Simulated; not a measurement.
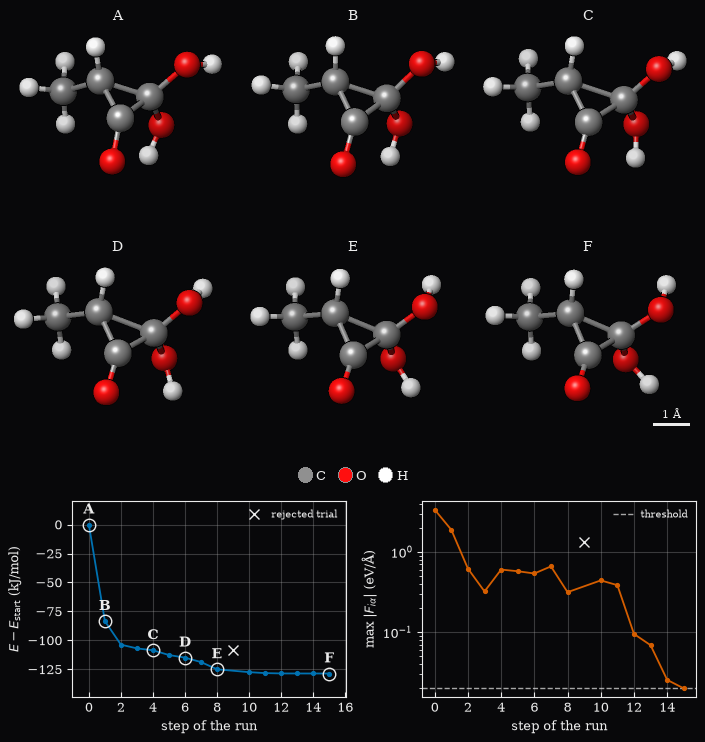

Frames of a relaxation of C$_{4}$H$_{6}$O$_{3}$, marked on the history of the run. Style: ball-and-stick. Shown at a tilt.

The run was meant to prepare an end point of a later path (hydrogen shift) calculation, from a guessed geometry; whether the relaxed structure still is that end point isn't judged here.

Level of theory: RKS BLYP-D4/def2-SVP.

Input
```yaml
crystal:
  periodic: [false, false, false]
  atoms:
    - { symbol: C, position_ang: [-1.2238, -0.2567, -0.9916] }
    - { symbol: C, position_ang: [-0.6984, -0.136, 0.3645] }
    - { symbol: C, position_ang: [0.3097, -1.0385, 0.8304] }
    - { symbol: O, position_ang: [0.8823, -2.0307, 0.327] }
    - { symbol: C, position_ang: [0.6887, 0.363, 0.5779] }
    - { symbol: O, position_ang: [0.895, 1.2107, 1.7354] }
    - { symbol: O, position_ang: [1.5645, 0.6287, -0.5192] }
    - { symbol: H, position_ang: [-2.0876, -0.8794, -1.0178] }
    - { symbol: H, position_ang: [-1.6215, 0.7913, -1.2789] }
    - { symbol: H, position_ang: [-0.5467, -0.569, -1.7195] }
    - { symbol: H, position_ang: [-1.4572, 0.1417, 1.1149] }
    - { symbol: H, position_ang: [1.5085, 1.9323, 1.5049] }
    - { symbol: H, position_ang: [1.807, -0.1921, -0.9132] }
basis:
  gaussian: { orbitals: def2-SVP }
hamiltonian:
  xc: blyp
  dispersion: d4
relax:
  f_tol: 0.02
  max_steps: 50
```

Run as
```bash
dft run input.yaml --threads 2 --pin off --max-ram 3072MiB --backend cpu --events-out ev --progress --plain --runs-dir out
```

Question: Describe the path.

Answer: The largest move after the best rigid fit is that of H13, 0.87 Å. By element the largest moves are H 0.87 Å, O 0.58 Å, C 0.22 Å. Near-neighbour distances that change, for instance: C2–C5 1.489 → 1.581 Å, C2–C3 1.431 → 1.501 Å, C1–H10 1.042 → 1.107 Å, C1–C2 1.459 → 1.524 Å. Bond angles that change, for instance: O4–C3–C5 124.6° → 147.7°, C2–C3–O4 133.7° → 146.3°, C5–C2–H11 117.3° → 109.6°. Among other motions, torsion angles change about C5–O7 by about 80°, C5–O6 by about 60°. The energy falls by 128.6 kJ/mol in 14 accepted moves (15 points after the start). Largest force component: 3.4 eV/Å at the start, 0.02 eV/Å at the end. The line search rejected the trial step at point 9 of the run, counted from 0. From step 0 to 1: H13 moves most (0.19 Å), energy −83.3 kJ/mol. From step 1 to 4: H13 moves most (0.30 Å), energy −25.2 kJ/mol. From step 4 to 6: H13 moves most (0.22 Å), energy −6.37 kJ/mol. From step 6 to 8: O4 moves most (0.24 Å), energy −10.1 kJ/mol. From step 8 to 15: H13 moves most (0.17 Å), energy −3.61 kJ/mol.

Time and hardware: the BLYP-D4/def2-SVP relaxation behind this (13 atoms in its input) took 27 s (wall time) on 2 threads of AMD EPYC 9R14 (Zen 4), with a peak memory of 0.2 GiB. The host was shared, so the time is rough. The program was a development build.
